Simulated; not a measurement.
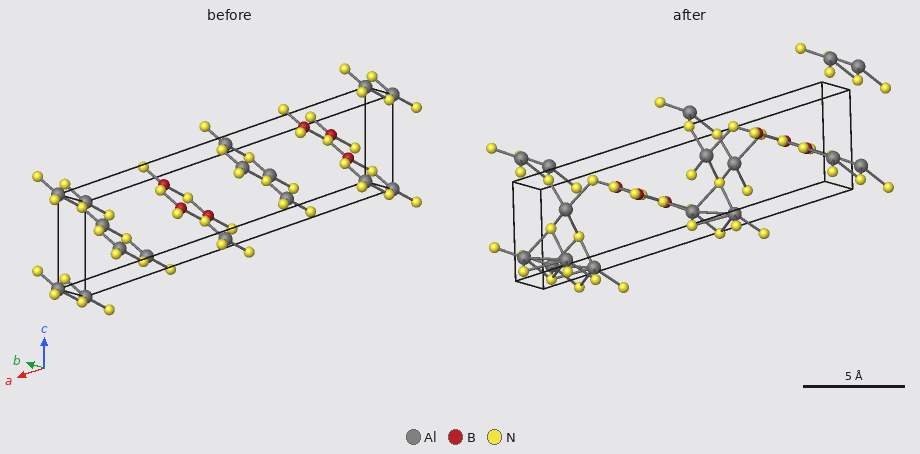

The structure of crystalline Al₃B₂N₅ (a generated structure, set up in Cm) (coarse preliminary run) before (left) and after (right) a relaxation, at one scale.

The picture is a ball-and-stick view of the conventional cell (2 times the calculation's cell), seen from a free direction. Lengths and directions refer to the drawn axes.

Method: DFT PBE, scalar-relativistic, plane waves, PAW.

The input:
```yaml
crystal:
  lattice:
    - [9.06587421, -1.3454133, 0.0]
    - [9.06587421, 1.3454133, 0.0]
    - [-1.03880123, 0.0, 4.66166086]
  atoms:
    - { symbol: Al, position: [0.99986849, 0.99986849, 0.00046029] }
    - { symbol: Al, position: [0.59986849, 0.59986849, 0.40046029] }
    - { symbol: Al, position: [0.19986849, 0.19986849, 0.80046029] }
    - { symbol: B, position: [0.79986849, 0.79986849, 0.20046029] }
    - { symbol: B, position: [0.39986849, 0.39986849, 0.60046029] }
    - { symbol: "N", position: [0.73310472, 0.73310472, 0.93413349] }
    - { symbol: "N", position: [0.53310472, 0.53310472, 0.13413349] }
    - { symbol: "N", position: [0.33310472, 0.33310472, 0.33413349] }
    - { symbol: "N", position: [0.13310472, 0.13310472, 0.53413349] }
    - { symbol: "N", position: [0.93310472, 0.93310472, 0.73413349] }
basis:
  ecutwfc: 420
kpoints:
  mp_grid: { grid: [6, 6, 4] }
hamiltonian:
  xc: pbe
scf:
  occupations: { method: gaussian, width: 0.1 }
  lower_state_search: "off"
output:
  forces: true
  stress: true
  eigenvalues: true
relax:
  adjacent_minimum: "off"
  f_tol: 0.04
  max_steps: 70
  cell: { stress_tol: 0.4 }
```

Launched with:
```bash
dft run input.yaml --threads 1 --pin off --max-ram 2560MiB --backend cpu --events-out ev --progress --plain --runs-dir out
```

Q: Summarise the run.

A: After 16 accepted moves (19 points after the start) the energy has fallen by 9.533 eV per cell of the calculation. Largest force component: 10 eV/Å at the start, 0.015 eV/Å at the end. Pressure: 56.49 GPa at the start and 0.06 GPa at the end. The line search rejected the trial step at point 13 of the run, counted from 0. The SCF was repeated twice at an unchanged geometry on a basis and grid sized afresh for the cell, which shifted the energy by 52.8 meV per cell of the calculation at most. The largest moves relative to the cell, 1.25 Å, are those of Al1 and N6. N6 goes roughly along −c. By element the largest moves are N 1.25 Å, Al 1.24 Å, B 0.59 Å. Cell: a 18.132 → 18.154 Å (+0.1 %), b 2.691 → 2.757 Å (+2.5 %), c 4.776 → 5.028 Å (+5.3 %), β 102.6° → 99.4°. Volume +9.2 %. Among the contacts that change: Al3–N7 3.948 → 2.246 Å, Al1–N9 3.624 → 2.046 Å, Al1–Al3 3.946 → 2.440 Å, Al2–N7 1.554 → 1.859 Å. New near contacts form, among them: Al1–N9 (3.62 → 2.05 Å), Al2–N6 (3.62 → 2.05 Å), Al3–N7 (3.95 → 2.25 Å). Among the angles between lasting bonds that change: Al3–N6–Al3 120.0° → 95.5°, N6–Al3–N6 120.0° → 95.5°, N7–Al1–N7 120.0° → 96.7°. The space group stays Cm (No. 8). Cost: 11 min on 1 thread of Intel(R) Xeon(R) Processor @ 2.50GHz (Skylake/Cascade Lake), on a shared host, peak memory 0.46 GiB.
